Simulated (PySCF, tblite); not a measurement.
**C17H15+, a complex of two parts as drawn: infrared bands, NMR shifts and interaction energy**

Aim: the infrared bands, NMR shifts and interaction energy of `c1ccc2cccc-2cc1` with `c1ccc[cH+]cc1`.

Computed with tblite 0.8.0 and PySCF 2.14.0; each step states its level. No surroundings beyond the atoms listed, unless a continuum is named. Atoms count from 0, parts from 1.

### Step 1. The system as given

32 atoms, charge 1, multiplicity 1; geometry: rigid parts in contact. Parts: 1 = atoms 0–17, `c1ccc2cccc-2cc1`, charge 0; 2 = atoms 18–31, `c1ccc[cH+]cc1`, charge 1.

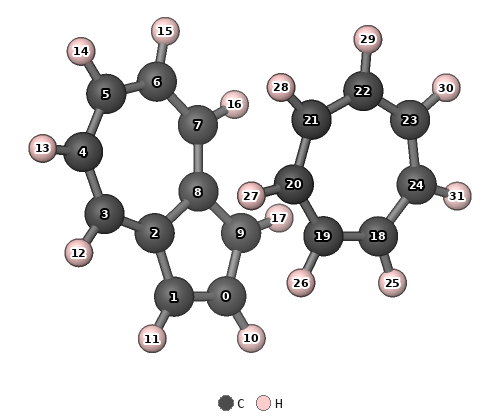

The starting geometry (carbon dark grey, hydrogen pink), atoms numbered.

### Step 2. Search for minima with GFN2-xTB

What the job is given:

```
{"job": {"kind": "dock", "xc": "GFN2-xTB", "basis": "xTB"}, "charge": 1, "multiplicity": 1, "parts": [{"atoms": "0-17", "charge": 0, "multiplicity": 1}, {"atoms": "18-31", "charge": 1, "multiplicity": 1}]}
C      2.720218     0.335194     0.074171
C      2.063817    -0.889314    -0.005813
C      0.685929    -0.662982    -0.022520
C     -0.294886    -1.634020    -0.090024
C     -1.672770    -1.472617    -0.106560
C     -2.410615    -0.297614    -0.066612
C     -1.983408     1.021014     0.007782
C     -0.687437     1.513594     0.062943
C      0.502553     0.810981     0.051349
C      1.783548     1.364027     0.108386
H      3.788224     0.466284     0.105157
H      2.533776    -1.855134    -0.046807
H      0.067198    -2.655856    -0.134916
H     -2.252694    -2.386252    -0.158508
H     -3.486264    -0.430140    -0.097050
H     -2.770210     1.765574     0.026255
H     -0.588894     2.592559     0.123313
H      2.001915     2.414704     0.169452
C      2.492989     2.111202     3.227898
C      1.827288     0.901044     3.062394
C      0.467450     0.635458     3.186324
C     -0.562927     1.514223     3.504832
C     -0.487297     2.875547     3.780863
C      0.637159     3.693992     3.805544
C      1.963268     3.353847     3.559501
H      3.566442     2.081030     3.080925
H      2.450674     0.052627     2.803890
H      0.171368    -0.392634     3.011568
H     -1.555690     1.080610     3.544768
H     -1.428393     3.363930     4.006319
H      0.456538     4.734663     4.049099
H      2.678351     4.164678     3.637001
```

Level: GFN2-xTB search for minima from random contacts, gas phase.

Started as:

```console
$ OMP_NUM_THREADS=1 python cluster_run.py task.json out
```

This one command runs all jobs of the session in turn.

The program printed:

```text
step      E/eV     max force
  0   -1183.61032    0.548
  1   -1183.62745    0.345
  2   -1183.63095    0.267
  3   -1183.63718    0.157
  4   -1183.63998    0.139
  5   -1183.64269    0.147
  6   -1183.64557    0.135
  7   -1183.64943    0.202
  8   -1183.65358    0.216
  9   -1183.65790    0.176
 10   -1183.66295    0.169
 11   -1183.66952    0.222
 12   -1183.67711    0.270
 13   -1183.68412    0.218
 14   -1183.68949    0.168
 15   -1183.69384    0.141
 16   -1183.69868    0.168
 17   -1183.70404    0.172
 18   -1183.70923    0.135
 19   -1183.71420    0.142
 20   -1183.71831    0.118
 21   -1183.72122    0.117
 22   -1183.72346    0.082
 23   -1183.72540    0.081
 24   -1183.72765    0.100
 25   -1183.73100    0.102
 26   -1183.74047    0.184
 27   -1183.77461    0.920
 28   -1183.74176    0.275
 29   -1183.73597    0.212
 30   -1183.74946    0.552
 31   -1183.73696    0.159
 32   -1183.73268    0.186
 33   -1183.74336    0.266
 34   -1183.78494    0.911
 35   -1183.74423    0.259
 36   -1183.74109    0.221
 37   -1183.75035    0.436
 38   -1183.73792    0.186
 39   -1183.73296    0.200
 40   -1183.74325    0.250
 41   -1183.77120    0.907
 42   -1183.74334    0.282
 43   -1183.73971    0.212
 44   -1183.71392    0.454
 45   -1183.74012    0.185
 46   -1183.74394    0.233
 47   -1183.72827    0.249
 48   -1183.74405    0.241
 49   -1183.77621    0.874
 50   -1183.74409    0.269
 51   -1183.73961    0.201
 52   -1183.72505    0.283
 53   -1183.74275    0.199
 54   -1183.75275    0.542
 55   -1183.73695    0.294
 56   -1183.72594    0.268
 57   -1183.74138    0.209
 58   -1183.75042    0.406
 59   -1183.81610    1.065
 60   -1183.28745    5.364
 61   -1183.82615    1.015
 62   -1183.83266    0.802
 63   -1183.85225    0.317
 64   -1183.85691    0.304
 65   -1183.87743    0.514
 66   -1183.89061    0.511
 67   -1183.90638    0.326
 68   -1183.91566    0.287
 69   -1183.92291    0.284
 70   -1183.92845    0.187
 71   -1183.93245    0.160
 72   -1183.93598    0.167
 73   -1183.93954    0.216
 74   -1183.94406    0.210
 75   -1183.94984    0.226
 76   -1183.95504    0.160
 77   -1183.95907    0.162
 78   -1183.96291    0.175
 79   -1183.96716    0.189
 80   -1183.97207    0.196
 81   -1183.97712    0.159
 82   -1183.98174    0.123
 83   -1183.98630    0.149
 84   -1183.99068    0.151
 85   -1183.99484    0.138
 86   -1184.00008    0.123
 87   -1184.00727    0.184
 88   -1184.01626    0.265
 89   -1184.02546    0.260
 90   -1184.03341    0.201
 91   -1184.04054    0.168
 92   -1184.04879    0.213
 93   -1184.05628    0.225
 94   -1184.06179    0.160
 95   -1184.06618    0.125
 96   -1184.07091    0.170
 97   -1184.07693    0.220
 98   -1184.08418    0.228
 99   -1184.09066    0.195
100   -1184.09644    0.223
101   -1184.10320    0.209
102   -1184.11355    0.179
103   -1184.11821    0.155
104   -1184.12628    0.144
105   -1184.13259    0.160
106   -1184.13955    0.188
107   -1184.14479    0.210
108   -1184.15128    0.191
109   -1184.15758    0.163
110   -1184.16420    0.191
111   -1184.16755    0.143
112   -1184.17226    0.125
113   -1184.17620    0.156
114   -1184.18022    0.144
115   -1184.18304    0.099
116   -1184.18500    0.077
117   -1184.18642    0.075
118   -1184.18743    0.065
119   -1184.18808    0.042
120   -1184.18858    0.044
121   -1184.18906    0.047
122   -1184.18963    0.044
123   -1184.18999    0.031
124   -1184.19029    0.030
125   -1184.19056    0.036
126   -1184.19088    0.031
127   -1184.19124    0.032
128   -1184.19161    0.030
129   -1184.19198    0.040
130   -1184.19243    0.048
131   -1184.19301    0.059
132   -1184.19372    0.067
133   -1184.19449    0.061
134   -1184.19528    0.061
135   -1184.19611    0.063
136   -1184.19712    0.074
137   -1184.19841    0.072
138   -1184.20004    0.083
139   -1184.20220    0.105
140   -1184.20528    0.145
141   -1184.20936    0.159
142   -1184.21421    0.171
143   -1184.21860    0.158
144   -1184.22356    0.141
145   -1184.22815    0.135
146   -1184.23526    0.155
147   -1184.24112    0.161
148   -1184.24835    0.138
149   -1184.25310    0.146
150   -1184.25593    0.188
151   -1184.26119    0.126
152   -1184.26654    0.147
153   -1184.27230    0.126
154   -1184.27754    0.148
155   -1184.28297    0.131
156   -1184.28948    0.120
157   -1184.29556    0.144
158   -1184.30010    0.233
159   -1184.30672    0.151
160   -1184.31301    0.184
161   -1184.32019    0.148
162   -1184.32602    0.154
163   -1184.33434    0.132
164   -1184.34026    0.123
165   -1184.34445    0.155
166   -1184.34888    0.161
167   -1184.35033    0.175
168   -1184.35596    0.177
169   -1184.35915    0.107
170   -1184.36208    0.102
171   -1184.36566    0.130
172   -1184.36919    0.145
173   -1184.37369    0.120
174   -1184.37805    0.124
175   -1184.38287    0.140
176   -1184.38845    0.140
177   -1184.39367    0.126
178   -1184.39550    0.199
179   -1184.40137    0.154
180   -1184.40540    0.115
181   -1184.41187    0.117
182   -1184.41589    0.112
183   -1184.41969    0.119
184   -1184.42359    0.116
185   -1184.42740    0.094
186   -1184.43034    0.097
187   -1184.43281    0.083
188   -1184.43513    0.100
189   -1184.43724    0.087
190   -1184.43918    0.077
191   -1184.44096    0.077
192   -1184.44259    0.075
193   -1184.44429    0.078
194   -1184.44606    0.069
195   -1184.44762    0.065
196   -1184.44893    0.072
197   -1184.45005    0.059
198   -1184.45101    0.049
199   -1184.45183    0.051
200   -1184.45257    0.066
201   -1184.45257    0.066
202   -1184.45771    0.045
203   -1184.45810    0.011

distinct minima (kcal/mol above the one taken): 0.00 2.43 11.98 22.17
binding energy -32.856 kcal/mol
```

It took 13 s on 1 thread of Arm Neoverse V2, shared host.

The steps of the relaxation: (the energy doesn't fall at every step)

```tsv
step	energy from step 0 (eV)	largest force (eV/Å)
0	0.0000	0.5482
8	-0.0433	0.2162
16	-0.0884	0.1683
24	-0.1173	0.0991
32	-0.1224	0.1860
40	-0.1329	0.2502
48	-0.1337	0.2413
56	-0.1156	0.2684
64	-0.2466	0.3047
72	-0.3257	0.1672
80	-0.3618	0.1969
88	-0.4059	0.2650
96	-0.4606	0.1697
104	-0.5160	0.1443
112	-0.5619	0.1248
120	-0.5783	0.0438
128	-0.5813	0.0300
136	-0.5868	0.0742
144	-0.6132	0.1403
152	-0.6562	0.1467
160	-0.7027	0.1832
168	-0.7456	0.1765
176	-0.7781	0.1397
184	-0.8133	0.1167
192	-0.8323	0.0748
200	-0.8422	0.0658
203	-0.8478	0.0102
```

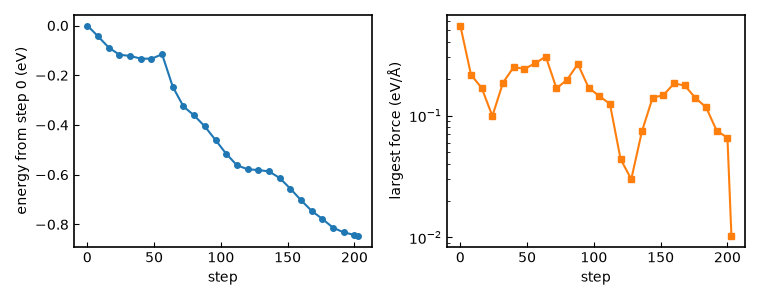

Energy and largest force along the relaxation.

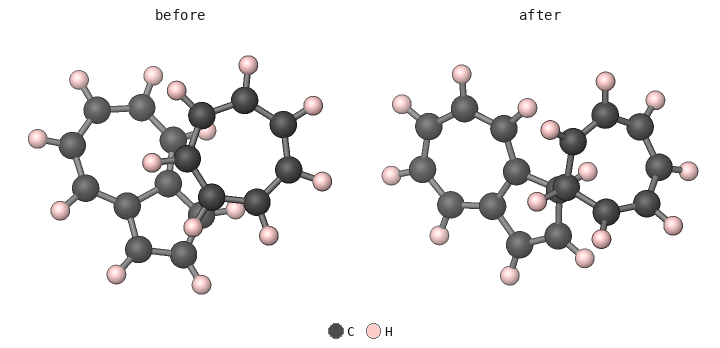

The geometry before (left) and after (right).

Distances of close pairs at the start and the end, largest changes first:

```tsv
bond	before (Å)	after (Å)	change (Å)
C9–C19	2.990	1.584	-1.406
C18–C19	1.391	1.494	+0.103
C19–C20	1.391	1.492	+0.101
C8–C9	1.396	1.488	+0.091
C0–C9	1.392	1.481	+0.089
C2–C8	1.487	1.434	-0.054
C18–C24	1.391	1.343	-0.048
C20–C21	1.391	1.344	-0.047
```

Bonds that formed: C9–C19.

Contacts between the parts in the structure taken on (a selection, picked against the atoms' radii; other short pairs can be missing):

```tsv
atoms	distance (Å)	kind (by distance and angle)	angle (°)
C9···C19	1.58	bonding distance	–
```

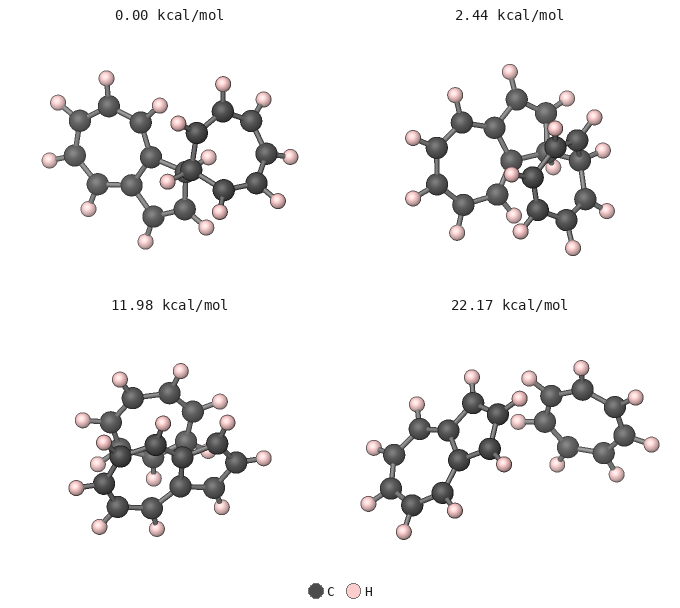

The minima found from 4 starts, with xTB energies counted from the lowest.

### Step 3. Harmonic vibrations: GFN2-xTB

What the job is given:

```
{"job": {"kind": "ir", "xc": "GFN2-xTB", "basis": "xTB"}, "charge": 1, "multiplicity": 1, "parts": [{"atoms": "0-17", "charge": 0, "multiplicity": 1}, {"atoms": "18-31", "charge": 1, "multiplicity": 1}]}
C      2.241482     0.844496     0.525517
C      1.937459    -0.098418    -0.389707
C      0.545030    -0.426121    -0.302627
C     -0.079266    -1.361404    -1.124994
C     -1.413041    -1.731283    -1.140117
C     -2.454752    -1.264797    -0.339598
C     -2.423506    -0.323773     0.677960
C     -1.342276     0.414627     1.157884
C     -0.029934     0.377994     0.735625
C      1.053439     1.204921     1.332363
H      3.209436     1.279388     0.695935
H      2.612743    -0.547405    -1.094297
H      0.566035    -1.850312    -1.845129
H     -1.686211    -2.481242    -1.872064
H     -3.424547    -1.704185    -0.539260
H     -3.369869    -0.131057     1.167419
H     -1.557529     1.102928     1.966611
H      0.836406     2.280566     1.293662
C      2.521202     1.613012     3.356241
C      1.292202     0.915700     2.871242
C      0.182043     1.416876     3.733159
C     -0.227839     2.696356     3.759437
C      0.397386     3.797462     3.092758
C      1.732811     3.907682     2.872090
C      2.706822     2.940211     3.273889
H      3.302814     0.987536     3.762061
H      1.403032    -0.165011     2.983171
H     -0.311052     0.685246     4.357416
H     -1.101962     2.943715     4.347468
H     -0.228916     4.657006     2.893061
H      2.115100     4.849374     2.501485
H      3.672746     3.340248     3.552174
```

Level: GFN2-xTB harmonic vibrations, gas phase.

The program printed:

```text
mode    cm-1     km/mol
  1      38.8      0.04
  2      45.4      0.24
  3      92.5      0.37
  4     110.7      0.81
  5     144.2      0.17
  6     168.3      1.87
  7     194.6      0.22
  8     241.3      1.86
  9     282.4      4.19
 10     303.9      0.00
 11     351.0      2.48
 12     366.3      1.71
 13     372.6      5.32
 14     392.3      0.98
 15     426.0      3.28
 16     443.2      2.21
 17     489.4     16.82
 18     521.4      8.90
 19     535.2      1.40
 20     592.6      0.77
 21     665.1     20.65
 22     691.7     12.78
 23     711.6     12.88
 24     731.7      8.79
 25     738.2     23.01
 26     759.8     13.06
 27     779.7      6.50
 28     814.6     44.58
 29     837.7     30.16
 30     845.7     77.56
 31     848.7      0.65
 32     854.0      2.85
 33     863.4      2.59
 34     888.9      1.53
 35     899.1      6.42
 36     916.9     19.98
 37     918.3      3.61
 38     927.5      1.41
 39     934.2      5.83
 40     950.1      0.33
 41     952.3      0.12
 42     977.5     20.38
 43     997.6      0.07
 44    1001.0      6.06
 45    1026.4    109.15
 46    1039.3     69.65
 47    1055.0      9.02
 48    1108.0     23.82
 49    1115.0     32.00
 50    1117.0     70.13
 51    1138.3      9.29
 52    1203.7     55.01
 53    1216.4      0.88
 54    1219.2      9.67
 55    1225.6      2.50
 56    1227.8      6.10
 57    1246.5      0.63
 58    1272.3     90.49
 59    1282.8      4.35
 60    1287.3      8.88
 61    1293.1      1.06
 62    1308.6      0.29
 63    1332.2     36.07
 64    1354.6      0.68
 65    1380.2    123.93
 66    1397.1     49.46
 67    1405.5      1.38
 68    1407.5     18.50
 69    1514.3     61.17
 70    1532.6    125.17
 71    1540.5     24.24
 72    1560.8     29.90
 73    1577.6     27.37
 74    1629.0      1.02
 75    1631.6      1.73
 76    2870.6     85.85
 77    2973.8     13.94
 78    3057.0      0.26
 79    3058.3      0.16
 80    3059.5      1.17
 81    3062.0      0.23
 82    3063.0      2.17
 83    3065.8      5.31
 84    3070.5      0.53
 85    3075.0     28.88
 86    3075.5      6.55
 87    3078.0     12.86
 88    3083.8     12.96
 89    3143.6      0.24
 90    3157.1      0.78
```

Wall time 3.7 s (1 thread of Arm Neoverse V2, shared host); peak memory 0.19 GiB.

The strongest bands and the atoms that carry them:

```tsv
cm⁻¹	km/mol	atoms
846	77.6	
1026	109.2	C19 23 %
1272	90.5	H26 74 %, C19 10 %
1380	123.9	H12 18 %, C8 17 %, H16 15 %, C2 13 %
1533	125.2	C23 21 %, C22 21 %
2871	85.8	H17 93 %
```

Strongest bands of the parts alone (cm⁻¹, km/mol): part 1: 1593 (77), 3051 (80), 3133 (66); part 2: 635 (102), 1404 (23), 1405 (23).

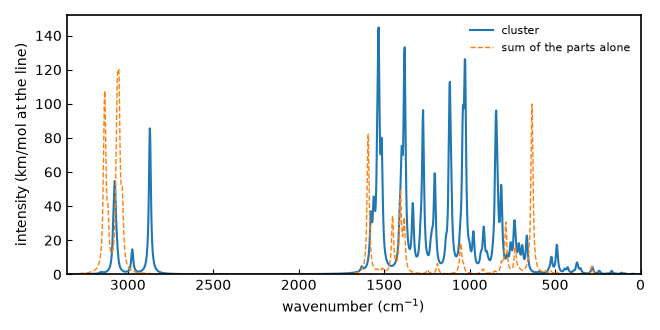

Infrared spectrum, unscaled, lines 14 cm⁻¹ wide, with the parts alone dashed.

On forming the cluster at 298.15 K and 1 atm (harmonic, kcal/mol): zero-point energy +2.00, all enthalpy terms beyond the electronic energy +1.76, −TΔS +12.13.

[end of part 1 of 4]
